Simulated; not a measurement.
# H6PtC2: a trial structure relaxed, part 2 of 2

The task: take a trial cell of H6PtC2 to zero force and stress.

DFT PBE, scalar-relativistic, plane waves, PAW. The steps go on from the part before.

### 4 Coarse relaxation, continued

The end of the coarse run is made exact in the group found at a tolerance of 0.06 Å and reduced to its primitive cell.

input.yaml

```yaml
crystal:
  lattice:
    - [0.0, 2.9216059109, 2.9216059109]
    - [2.9216059109, 0.0, 2.9216059109]
    - [2.9216059109, 2.9216059109, 0.0]
  atoms:
    - { symbol: H, position: [0.6857905786, 0.3142094214, 0.3142094214] }
    - { symbol: H, position: [0.3142094214, 0.6857905786, 0.3142094214] }
    - { symbol: H, position: [0.3142094214, 0.6857905786, 0.6857905786] }
    - { symbol: H, position: [0.6857905786, 0.3142094214, 0.6857905786] }
    - { symbol: H, position: [0.3142094214, 0.3142094214, 0.6857905786] }
    - { symbol: H, position: [0.6857905786, 0.6857905786, 0.3142094214] }
    - { symbol: Pt, position: [0.0, 0.0, 0.0] }
    - { symbol: C, position: [0.25, 0.25, 0.25] }
    - { symbol: C, position: [0.75, 0.75, 0.75] }
basis:
  ecutwfc: 420
kpoints:
  mp_grid: { grid: [6, 6, 6] }
hamiltonian:
  xc: pbe
scf:
  occupations: { method: gaussian, width: 0.1 }
  lower_state_search: "off"
output:
  forces: true
  stress: true
  eigenvalues: true
relax:
  adjacent_minimum: "off"
  f_tol: 0.04
  max_steps: 70
  cell: { stress_tol: 0.4 }
```

Command:

```bash
$ dft run input.yaml --threads 1 --pin off --max-ram 2560MiB --backend cpu --events-out ev --progress --plain --runs-dir out
```

Standard output, shortened:

```text
[...]
relax step   3: F+E_penalty+E_count = -13105.43319476 eV  Δ(F+E_penalty+E_count) = -3.497e-4 eV  max|allowed force component| = 1.433e-3 eV/Å  Δτ_max = 0.0000 Å  P = -0.011 GPa  Ω = 50.076 Å³  stress off target by 1.11e-2 GPa  SCF on the basis re-selected at this cell (its energy is not [...]
SCF converged after 7 iterations
Free energy (F): -13105.433195 eV
[...]
E sigma→0 (E₀):  -13105.427251 eV
[...]
    - { symbol: H, position: [0.6879597717183125, 0.31204022828168776, 0.6879597717183125] }
    - { symbol: H, position: [0.31204022828168765, 0.31204022828168765, 0.6879597717183126] }
    - { symbol: H, position: [0.6879597717183125, 0.6879597717183125, 0.31204022828168776] }
    - { symbol: Pt, position: [-2.968784170214157e-19, 9.895947234047187e-20, 1.6493245390078654e-19] }
    - { symbol: C, position: [0.25, 0.25, 0.25] }
    - { symbol: C, position: [0.7499999999999999, 0.7499999999999999, 0.7499999999999999] }
```

Wall time 6.3 s (1 thread of Intel Xeon at 2.70GHz, shared host); peak memory 0.35 GiB.

### 5 Relaxation on the finer mesh

The end of the coarse run is made exact in the group found at a tolerance of 0.06 Å and reduced to its primitive cell.

input.yaml

```yaml
crystal:
  lattice:
    - [0.0, 2.9254941204, 2.9254941204]
    - [2.9254941204, 0.0, 2.9254941204]
    - [2.9254941204, 2.9254941204, 0.0]
  atoms:
    - { symbol: H, position: [0.6879597717, 0.3120402283, 0.3120402283] }
    - { symbol: H, position: [0.3120402283, 0.6879597717, 0.3120402283] }
    - { symbol: H, position: [0.3120402283, 0.6879597717, 0.6879597717] }
    - { symbol: H, position: [0.6879597717, 0.3120402283, 0.6879597717] }
    - { symbol: H, position: [0.3120402283, 0.3120402283, 0.6879597717] }
    - { symbol: H, position: [0.6879597717, 0.6879597717, 0.3120402283] }
    - { symbol: Pt, position: [0.0, 0.0, 0.0] }
    - { symbol: C, position: [0.25, 0.25, 0.25] }
    - { symbol: C, position: [0.75, 0.75, 0.75] }
basis:
  ecutwfc: 420
kpoints:
  mp_grid: { grid: [12, 12, 12] }
hamiltonian:
  xc: pbe
scf:
  occupations: { method: gaussian, width: 0.1 }
output:
  forces: true
  stress: true
  eigenvalues: true
  write_density: true
  write_potential: true
  elf: true
  volumetric_format: npy
relax:
  adjacent_minimum: "off"
  f_tol: 0.01
  max_steps: 80
  cell: { stress_tol: 0.05 }
```

Command:

```bash
$ dft run input.yaml --threads 1 --pin off --max-ram 2560MiB --backend cpu --events-out ev --progress --plain --runs-dir out
```

Standard output:

```text
Warning: RAYON_NUM_THREADS=1 ignored (pool sized by the plan → 1); use --threads N
[... 10 set-up lines as earlier in the session ...]
Crystal: 9 atoms, lattice volume = 50.076 Å³
Basis set: ecut = 420 eV, 941 PW (Γ), exchange–correlation on 60×60×60 points (8 copies of the dense FFT grid, shifted against one another)
Bands: 25, of which v1, the nominal top of the filled ones, is band 16 counted from 1 (15 counted from 0)
[... 1 set-up line as earlier in the session ...]
Space group: Fm-3m (ITA 225), of the structure as read, at distance tolerance 3.7e-5 Å
k-points: 72 of 1728
[... 10 set-up lines as earlier in the session ...]
SCF iter   1: F=—  HF=-13105.459841 eV  |F-HF|=—  |Δ(HF+E_count)|=         —  Δρ=1.67e-2  dr2=2.71e-1  ethr=1.77e-3  ⟨swp⟩=5.1  Hψ=7444  notcnv=0  defer=1
preconditioner: auto → Kerker (q_TF=auto, 2.532 Å⁻¹)  [metal: Δε(μ)=0.025 eV  Ē_g=10.517 eV  σ=0.100 eV  W_gap=0.14  n_scr=14 (ndim 8)  ℏωp=25.7 eV  f_vac=0.000  D(μ)=3.11/eV (n_scr^D=26)]
SCF iter   2: F=—  HF=-13105.430176 eV  |F-HF|=—  |Δ(HF+E_count)|=   2.97e-2  Δρ=9.00e-3  dr2=8.49e-2  ethr=8.47e-4  ⟨swp⟩=1.0  Hψ=2377  notcnv=0  defer=5
SCF iter   3: F=—  HF=-13105.413843 eV  |F-HF|=—  |Δ(HF+E_count)|=   1.63e-2  Δρ=1.58e-3  dr2=2.37e-3  ethr=2.65e-4  ⟨swp⟩=1.2  Hψ=1791  notcnv=0  defer=5
SCF iter   4: F=—  HF=-13105.413157 eV  |F-HF|=—  |Δ(HF+E_count)|=   6.86e-4  Δρ=2.45e-4  dr2=2.13e-5  ethr=7.39e-6  ⟨swp⟩=2.4  Hψ=2385  notcnv=0  defer=5
SCF iter   5: F=—  HF=-13105.413159 eV  |F-HF|=—  |Δ(HF+E_count)|=   1.06e-6  Δρ=5.18e-5  dr2=1.00e-6  ethr=6.66e-8  ⟨swp⟩=2.4  Hψ=2769  notcnv=0  defer=5
SCF iter   6: F=-13105.413159 eV  HF=-13105.413159 eV  |F-HF|=5.66e-8  |Δ(HF+E_count)|=   1.35e-7  Δρ=1.39e-5  dr2=8.90e-8  ethr=3.13e-10  ⟨swp⟩=11.2  Hψ=11499  notcnv=0
SCF 1 converged in 6 iterations: F = -13105.413159 eV  dr2 = 8.90e-8
relax step   1: F+E_penalty+E_count = -13105.41315862 eV  Δ(F+E_penalty+E_count) = +0.000e0 eV  max|allowed force component| = 4.742e-2 eV/Å  Δτ_max = 0.0000 Å  P = +0.477 GPa  Ω = 50.076 Å³  (6 SCF iters, dr2 threshold 1.00e-7 eV, accepted)
Crystal: 9 atoms, lattice volume = 50.834 Å³
Basis set: ecut = 420 eV, 965 PW (Γ), exchange–correlation on 60×60×60 points (8 copies of the dense FFT grid, shifted against one another)
[... 2 set-up lines as earlier in the session ...]
iter 1 solved again at ethr=4.25e-5 eV; its pass at ethr=3.10e-3 eV (dr2=1.36e-2 eV) is discarded
SCF iter   1: F=—  HF=-13105.416524 eV  |F-HF|=—  |Δ(HF+E_count)|=         —  Δρ=3.93e-3  dr2=1.43e-2  ethr=4.25e-5  ⟨swp⟩=1.0  Hψ=8838  notcnv=0
preconditioner: auto → Kerker (q_TF=auto, 2.526 Å⁻¹)  [metal: Δε(μ)=0.022 eV  Ē_g=10.494 eV  σ=0.100 eV  W_gap=0.12  n_scr=14 (ndim 8)  ℏωp=25.5 eV  f_vac=0.000  D(μ)=3.23/eV (n_scr^D=26)]
SCF iter   2: F=—  HF=-13105.414969 eV  |F-HF|=—  |Δ(HF+E_count)|=   1.55e-3  Δρ=2.28e-3  dr2=4.97e-3  ethr=4.25e-5  ⟨swp⟩=1.0  Hψ=1800  notcnv=0
SCF iter   3: F=—  HF=-13105.413997 eV  |F-HF|=—  |Δ(HF+E_count)|=   9.72e-4  Δρ=2.76e-4  dr2=5.20e-5  ethr=1.55e-5  ⟨swp⟩=1.0  Hψ=1800  notcnv=0
SCF iter   4: F=—  HF=-13105.413979 eV  |F-HF|=—  |Δ(HF+E_count)|=   1.83e-5  Δρ=5.24e-5  dr2=1.56e-6  ethr=1.63e-7  ⟨swp⟩=2.5  Hψ=2711  notcnv=0
iter 5 did not close the SCF: its close was put off for the readings that it lacked (scf_convergence_deferred on its scf_iter line)
SCF iter   5: F=-13105.413979 eV  HF=-13105.413979 eV  |F-HF|=1.14e-8  |Δ(HF+E_count)|=   7.94e-8  Δρ=1.01e-5  dr2=4.18e-8  ethr=4.87e-9  ⟨swp⟩=2.3  Hψ=2426  notcnv=0
SCF iter   6: F=-13105.413979 eV  HF=-13105.413979 eV  |F-HF|=3.53e-10  |Δ(HF+E_count)|=   4.25e-9  Δρ=1.89e-6  dr2=7.95e-10  ethr=1.31e-10  ⟨swp⟩=4.5  Hψ=8543  notcnv=0
SCF 2 converged in 6 iterations: F = -13105.413979 eV  dr2 = 7.95e-10
relax step   2: F+E_penalty+E_count = -13105.41397896 eV  Δ(F+E_penalty+E_count) = -8.203e-4 eV  max|allowed force component| = 1.726e-2 eV/Å  Δτ_max = 0.0175 Å  P = -0.633 GPa  Ω = 50.834 Å³  energy of the carried Pulay correction = -1.995e-3 eV  (6 SCF iters, dr2 threshold 5.68e-7 eV, accepted)
Crystal: 9 atoms, lattice volume = 50.615 Å³
iter 1 solved again at ethr=2.52e-6 eV; its pass at ethr=3.10e-3 eV (dr2=8.08e-4 eV) is discarded
SCF iter   1: F=—  HF=-13105.415036 eV  |F-HF|=—  |Δ(HF+E_count)|=         —  Δρ=1.02e-3  dr2=8.35e-4  ethr=2.52e-6  ⟨swp⟩=1.0  Hψ=7083  notcnv=0
preconditioner: auto → Kerker (q_TF=auto, 2.528 Å⁻¹)  [metal: Δε(μ)=0.025 eV  Ē_g=10.515 eV  σ=0.100 eV  W_gap=0.14  n_scr=14 (ndim 8)  ℏωp=25.6 eV  f_vac=0.000  D(μ)=3.26/eV (n_scr^D=26)]
SCF iter   2: F=—  HF=-13105.414946 eV  |F-HF|=—  |Δ(HF+E_count)|=   9.00e-5  Δρ=5.51e-4  dr2=2.43e-4  ethr=2.52e-6  ⟨swp⟩=1.0  Hψ=1800  notcnv=0
SCF iter   3: F=—  HF=-13105.414909 eV  |F-HF|=—  |Δ(HF+E_count)|=   3.70e-5  Δρ=7.28e-5  dr2=2.28e-6  ethr=7.60e-7  ⟨swp⟩=1.0  Hψ=1800  notcnv=0
iter 4 did not close the SCF: its close was put off for the readings that it lacked (scf_convergence_deferred on its scf_iter line)
SCF iter   4: F=-13105.414909 eV  HF=-13105.414909 eV  |F-HF|=1.36e-7  |Δ(HF+E_count)|=   3.74e-7  Δρ=1.76e-5  dr2=1.81e-7  ethr=7.13e-9  ⟨swp⟩=2.1  Hψ=2904  notcnv=0
iter 5 did not close the SCF: its close was put off for the readings that it lacked (scf_convergence_deferred on its scf_iter line)
SCF iter   5: F=-13105.414909 eV  HF=-13105.414909 eV  |F-HF|=9.00e-9  |Δ(HF+E_count)|=   2.31e-8  Δρ=5.59e-6  dr2=1.41e-8  ethr=5.66e-10  ⟨swp⟩=2.5  Hψ=2902  notcnv=0
SCF iter   6: F=-13105.414909 eV  HF=-13105.414909 eV  |F-HF|=5.46e-11  |Δ(HF+E_count)|=   3.45e-9  Δρ=7.83e-7  dr2=2.49e-10  ethr=4.41e-11  ⟨swp⟩=4.2  Hψ=8291  notcnv=0
SCF 3 converged in 6 iterations: F = -13105.414909 eV  dr2 = 2.49e-10
relax step   3: F+E_penalty+E_count = -13105.41490895 eV  Δ(F+E_penalty+E_count) = -9.300e-4 eV  max|allowed force component| = 8.600e-3 eV/Å  Δτ_max = 0.0018 Å  P = +0.186 GPa  Ω = 50.615 Å³  energy of the carried Pulay correction = -1.420e-3 eV  (6 SCF iters, dr2 threshold 9.00e-7 eV, accepted)
Crystal: 9 atoms, lattice volume = 50.644 Å³
iter 1 solved again at ethr=5.15e-8 eV; its pass at ethr=3.10e-3 eV (dr2=1.65e-5 eV) is discarded
SCF iter   1: F=—  HF=-13105.414887 eV  |F-HF|=—  |Δ(HF+E_count)|=         —  Δρ=2.06e-4  dr2=1.79e-5  ethr=5.15e-8  ⟨swp⟩=1.6  Hψ=7758  notcnv=0
preconditioner: auto → Kerker (q_TF=auto, 2.527 Å⁻¹)  [metal: Δε(μ)=0.025 eV  Ē_g=10.511 eV  σ=0.100 eV  W_gap=0.14  n_scr=14 (ndim 8)  ℏωp=25.6 eV  f_vac=0.000  D(μ)=3.25/eV (n_scr^D=26)]
SCF iter   2: F=—  HF=-13105.414882 eV  |F-HF|=—  |Δ(HF+E_count)|=   4.17e-6  Δρ=1.14e-4  dr2=4.84e-6  ethr=5.15e-8  ⟨swp⟩=1.0  Hψ=1800  notcnv=0
SCF iter   3: F=—  HF=-13105.414882 eV  |F-HF|=—  |Δ(HF+E_count)|=   7.98e-7  Δρ=1.62e-5  dr2=8.97e-8  ethr=1.51e-8  ⟨swp⟩=1.0  Hψ=1800  notcnv=0
iter 4 did not close the SCF: its close was put off for the readings that it lacked (scf_convergence_deferred on its scf_iter line)
SCF iter   4: F=-13105.414882 eV  HF=-13105.414882 eV  |F-HF|=2.15e-10  |Δ(HF+E_count)|=   1.72e-8  Δρ=2.81e-6  dr2=2.43e-9  ethr=2.80e-10  ⟨swp⟩=1.3  Hψ=2037  notcnv=0
iter 5 did not close the SCF: its close was put off for the readings that it lacked (scf_convergence_deferred on its scf_iter line)
SCF iter   5: F=-13105.414882 eV  HF=-13105.414882 eV  |F-HF|=9.82e-11  |Δ(HF+E_count)|=  3.09e-11  Δρ=5.24e-7  dr2=1.47e-10  ethr=7.61e-12  ⟨swp⟩=2.7  Hψ=3053  notcnv=0
SCF iter   6: F=-13105.414882 eV  HF=-13105.414882 eV  |F-HF|=0.00e0  |Δ(HF+E_count)|=  7.28e-12  Δρ=8.98e-8  dr2=3.73e-12  ethr=1.00e-12  ⟨swp⟩=4.0  Hψ=6756  notcnv=0
SCF 4 converged in 6 iterations: F = -13105.414882 eV  dr2 = 3.73e-12
relax step   4: F+E_penalty+E_count = -13105.41488155 eV  Δ(F+E_penalty+E_count) = +2.740e-5 eV  max|allowed force component| = 2.313e-4 eV/Å  Δτ_max = 0.0013 Å  P = -0.003 GPa  Ω = 50.644 Å³  energy of the carried Pulay correction = -1.498e-3 eV  (6 SCF iters, accepted)
[... 1 set-up line as earlier in the session ...]
iter 1 solved again at ethr=5.83e-8 eV; its pass at ethr=3.10e-3 eV (dr2=1.87e-5 eV) is discarded
SCF iter   1: F=—  HF=-13105.416509 eV  |F-HF|=—  |Δ(HF+E_count)|=         —  Δρ=8.74e-5  dr2=2.69e-7  ethr=5.83e-8  ⟨swp⟩=3.0  Hψ=11780  notcnv=0
SCF iter   2: F=—  HF=-13105.416516 eV  |F-HF|=—  |Δ(HF+E_count)|=   7.00e-6  Δρ=4.55e-5  dr2=7.39e-8  ethr=8.41e-10  ⟨swp⟩=2.1  Hψ=2687  notcnv=0
SCF iter   3: F=—  HF=-13105.416519 eV  |F-HF|=—  |Δ(HF+E_count)|=   2.29e-6  Δρ=1.34e-6  dr2=3.05e-10  ethr=2.31e-10  ⟨swp⟩=2.0  Hψ=2680  notcnv=0
iter 4 did not close the SCF: its close was put off for the readings that it lacked (scf_convergence_deferred on its scf_iter line)
SCF iter   4: F=-13105.416519 eV  HF=-13105.416519 eV  |F-HF|=7.28e-12  |Δ(HF+E_count)|=  6.24e-10  Δρ=1.56e-7  dr2=1.24e-11  ethr=1.00e-12  ⟨swp⟩=2.6  Hψ=2906  notcnv=0
iter 5 did not close the SCF: its close was put off for the readings that it lacked (scf_convergence_deferred on its scf_iter line)
SCF iter   5: F=-13105.416519 eV  HF=-13105.416519 eV  |F-HF|=1.82e-12  |Δ(HF+E_count)|=  5.46e-12  Δρ=2.84e-8  dr2=5.25e-13  ethr=1.00e-12  ⟨swp⟩=1.0  Hψ=1800  notcnv=0
iter 6 did not close the SCF: its close was put off for the readings that it lacked (scf_convergence_deferred on its scf_iter line)
SCF iter   6: F=-13105.416519 eV  HF=-13105.416519 eV  |F-HF|=3.64e-12  |Δ(HF+E_count)|=  1.82e-12  Δρ=6.53e-9  dr2=1.97e-14  ethr=1.00e-12  ⟨swp⟩=1.0  Hψ=1800  notcnv=0
iter 7 did not close the SCF: its close was put off for the readings that it lacked (scf_convergence_deferred on its scf_iter line)
SCF iter   7: F=-13105.416519 eV  HF=-13105.416519 eV  |F-HF|=1.82e-12  |Δ(HF+E_count)|=    0.00e0  Δρ=1.92e-9  dr2=2.38e-15  ethr=1.00e-12  ⟨swp⟩=1.0  Hψ=1800  notcnv=0
SCF iter   8: F=-13105.416519 eV  HF=-13105.416519 eV  |F-HF|=1.09e-11  |Δ(HF+E_count)|=  7.28e-12  Δρ=2.87e-10  dr2=1.62e-17  ethr=1.00e-12  ⟨swp⟩=1.3  Hψ=3939  notcnv=0
SCF 5 converged in 8 iterations: F = -13105.416519 eV  dr2 = 1.62e-17
relax step   5: F+E_penalty+E_count = -13105.41651852 eV  Δ(F+E_penalty+E_count) = -1.637e-3 eV  max|allowed force component| = 5.112e-4 eV/Å  Δτ_max = 0.0000 Å  P = +0.020 GPa  Ω = 50.644 Å³  stress off target by 1.98e-2 GPa  SCF on the basis re-selected at this cell (its energy is not comparable with the rows above)  (8 SCF iters)
basis re-selected at this cell: Δ(F+E_penalty+E_count) = -1.637e-3 eV, ΔP = +0.023 GPa vs the last step (what re-selecting the basis moved, of the pressure what is left beyond the Pulay correction that the steps carried, after the strain that the cell walked since its last selection, with what the two solves' SCF thresholds leave and, on support functions, any second-order correction that the steps lacked; it is no measure of the basis error at this ecutwfc). This SCF's stress stands 1.98e-2 GPa from its target on what of the cell is left free (relax.cell.stress_tol is 5.00e-2 GPa) and its largest allowed force component is 5.11e-4 eV/Å (relax.f_tol is 1.00e-2 eV/Å): within both
SCF converged after 8 iterations
Free energy (F): -13105.416519 eV
Harris-Foulkes:  -13105.416519 eV  (|F-HF|=1.09e-11)
Internal energy: -13105.400273 eV  (E = F + TS)
E sigma→0 (E₀):  -13105.408396 eV
Entropy (-TS):   -0.016246 eV (-1.805 meV/atom)
Fermi energy:    11.389829 eV
--- Per-component energies (eV) ---
  E_band       = -310.808539
  E_kinetic    = 863.861300
  E_local      = -2469.344664  (includes V_loc(G=0)·N_el)
  E_nonlocal   = 263.137831
  E_hartree    = 906.755645
  E_xc         = -405.715725
  E_vxc        = -484.047797  (∫ρ·V_xc dr)
  E_paw        = -9649.546974  (= ΣΔE_a)
  E_vpaw       = -297.920719  (= ΣTr[D̂ρ^β])
  E_aug_tail   = -0.005780  (compensation charges beyond the density's cutoff)
  E_ewald      = -2614.541906
  E_smearing   = -0.016246  (= −TS)
  E_closure    = 0.000000  (closes the sum)
  Σ components = -13105.416519   (vs F -13105.416519, Δ=0.00e0)
--- Forces (eV/Å), atoms counted from 1 ---
  atom   1  H      0.00051117    -0.00000000     0.00000000
  atom   2  H      0.00000000     0.00051117     0.00000000
  atom   3  H     -0.00051117     0.00000000    -0.00000000
  atom   4  H     -0.00000000    -0.00051117    -0.00000000
  atom   5  H      0.00000000    -0.00000000     0.00051117
  atom   6  H     -0.00000000    -0.00000000    -0.00051117
  atom   7  Pt    -0.00000000     0.00000000     0.00000000
  atom   8  C     -0.00000000     0.00000000     0.00000000
  atom   9  C      0.00000000    -0.00000000    -0.00000000
  max |Σ_I F_I| component: 2.74e-17 eV/Å
--- Stress (GPa, compression-positive) ---
        0.019781      -0.000000      -0.000000
       -0.000000       0.019781      -0.000000
       -0.000000      -0.000000       0.019781
  P = ⅓ Tr σ = 0.0198 GPa (0.198 kbar)
--- Band table (eV; the first three rows and the last of 72) ---
  k-point 0: bands = ["-88.8647", "-43.0606", "-43.0606", "-43.0606", "-4.1930", "2.9860", "4.8128", "4.8128", "4.8128", "5.0015", "5.0015", "7.3711", "8.1088", "8.1088", "8.1088", "10.9496", "10.9496", "10.9496", "12.0226", "12.0226", "12.0226", "15.2881", "17.8823", "17.8823", "25.6455"]
  k-point 1: bands = ["-88.8647", "-43.0608", "-43.0607", "-43.0607", "-4.1056", "2.7016", "4.7764", "4.7764", "4.9502", "4.9502", "5.0394", "6.8338", "8.3229", "8.3229", "8.4253", "10.6761", "10.7608", "10.7608", "12.1657", "12.1657", "12.4177", "15.7093", "17.8193", "17.8193", "25.2344"]
  k-point 2: bands = ["-88.8647", "-43.0614", "-43.0608", "-43.0608", "-3.8453", "2.0892", "4.4809", "4.4809", "5.0880", "5.0880", "5.1391", "6.6308", "7.9096", "8.7882", "8.7882", "10.4149", "10.4149", "11.2391", "12.4480", "12.4480", "12.7339", "16.7631", "17.6198", "17.6198", "24.3102"]
  k-point 71: bands = ["-88.8646", "-43.0627", "-43.0627", "-43.0619", "-0.0591", "-0.0591", "0.0590", "2.2528", "5.2249", "5.9683", "5.9683", "6.6212", "6.9144", "9.3351", "9.3351", "10.7249", "11.8240", "13.1417", "13.4320", "14.1553", "14.1553", "15.8781", "16.0883", "22.9801", "22.9801"]
--- Relaxed structure (4 steps of the walk, 4 accepted, 1 SCFs on fresh bases) ---
  F+E_penalty+E_count = -13105.41651852 eV   max|allowed force component| = 5.112e-4 eV/Å   (the final SCF, on the basis selected at the relaxed cell)
  cell:  # Å, volume = 50.6442 Å³
    - [5.955216063446721e-34, 2.936522575542247, 2.936522575542247]
    - [2.936522575542247, -2.7387624676813793e-34, 2.936522575542247]
    - [2.936522575542247, 2.936522575542247, -2.643224242064587e-34]
  atoms:
    - { symbol: H, position: [0.6910397361803811, 0.3089602638196188, 0.3089602638196188] }
    - { symbol: H, position: [0.3089602638196188, 0.6910397361803811, 0.3089602638196188] }
    - { symbol: H, position: [0.30896026381961883, 0.6910397361803811, 0.6910397361803811] }
    - { symbol: H, position: [0.6910397361803811, 0.30896026381961883, 0.6910397361803811] }
    - { symbol: H, position: [0.3089602638196188, 0.3089602638196188, 0.6910397361803811] }
    - { symbol: H, position: [0.6910397361803811, 0.6910397361803811, 0.30896026381961883] }
    - { symbol: Pt, position: [-1.5647758353464085e-19, 3.009265538105056e-34, 3.2500067811534605e-34] }
    - { symbol: C, position: [0.24999999999999997, 0.24999999999999997, 0.24999999999999997] }
    - { symbol: C, position: [0.7499999999999999, 0.7499999999999999, 0.7499999999999999] }
```

Wall time 26 s (1 thread of Intel Xeon at 2.70GHz, shared host); peak memory 0.41 GiB.

The steps of the relaxation:

```
step  E - E(step 1) (eV/cell)  largest force component (eV/Å)  pressure (GPa)  volume (Å³)
   1                   0.0000                          0.0474            0.48        50.08
   2                  -0.0008                          0.0173           -0.63        50.83
   3                  -0.0017                          0.0086            0.19        50.61
   4                  -0.0017                          0.0002            0.00        50.64
   5                  -0.0034                          0.0005            0.02        50.64
```

Step 1 is the start. Step 5 repeats the geometry before it on a plane-wave basis chosen anew for that cell, so its energy need not be comparable with the rows above.

Lengths and angles in the start's conventional setting:

|  | before | after | change |
| --- | --- | --- | --- |
| a (Å) | 5.851 | 5.873 | +0.4 % |
| b (Å) | 5.851 | 5.873 | +0.4 % |
| c (Å) | 5.851 | 5.873 | +0.4 % |
| volume (Å³/atom) | 5.56 | 5.63 | +1.1 % |
| shortest distance (Å) | 1.555 | 1.587 | +2.0 % |
| space group (0.01 Å) | Fm-3m | Fm-3m | same |

The run keeps the 48 symmetry operations of the start, so it could not have lowered the symmetry.

Axes a, b and c in the maps are those of this run's conventional cell (a, b, c = 5.873, 5.873, 5.873 Å).

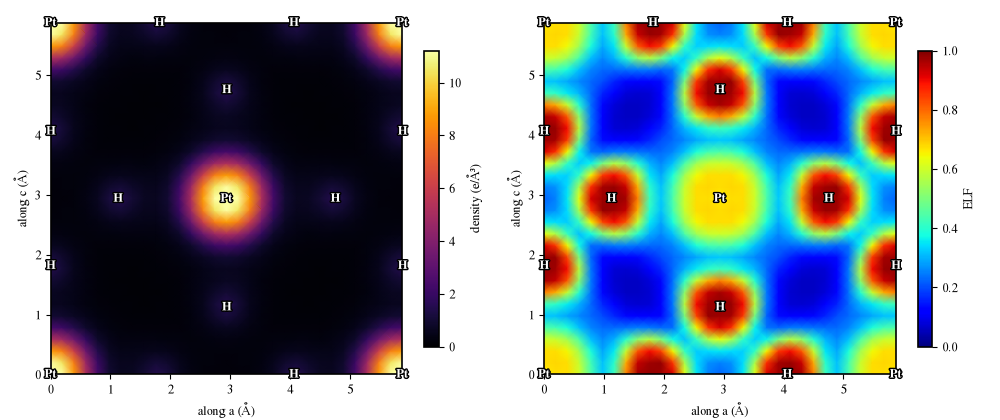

Density (left) and ELF (right) in a lattice plane of the grid's cell (edges 5.87 and 5.87 Å, at 0.000 of the third edge), which holds H and Pt. Only atoms in the plane are labelled. Both are smooth fields of the valence electrons: close to the nuclei they are not physical.

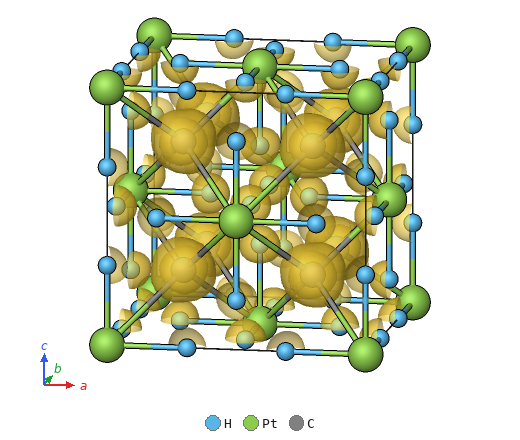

Surface of ELF = 0.79, drawn in one cell.

Outside the cores ELF peaks at 0.98 at H; 0.85 in the shell around C, 0.6 Å from C.

### 6 Summary of results

The summary covers parts 1 to 2. Changes of volume or cell count from the first structure of part 1.

| quantity | value |
| --- | --- |
| symmetry at the end (tolerance 0.05 Å) | space group Fm-3m (No. 225) |
| conventional cell | a = 5.873 Å, b = 5.873 Å, c = 5.873 Å, α = 90.00°, β = 90.00°, γ = 90.00° |
| volume | 5.63 Å³/atom |
| energy over the elements (uncorrected; H, N, O, F and Cl as molecules) | +1.64 eV/atom |
| gap on the mesh | none (metal) |

**Reading.** The space group Fm-3m (No. 225) is kept, and the volume per atom shrinks by 36.6 % from the first guess. With a positive formation energy it can't be a ground state. No finished test with a distortion of lower symmetry is shown, so the end may be a saddle point. The runs treat Pt without spin-orbit coupling.
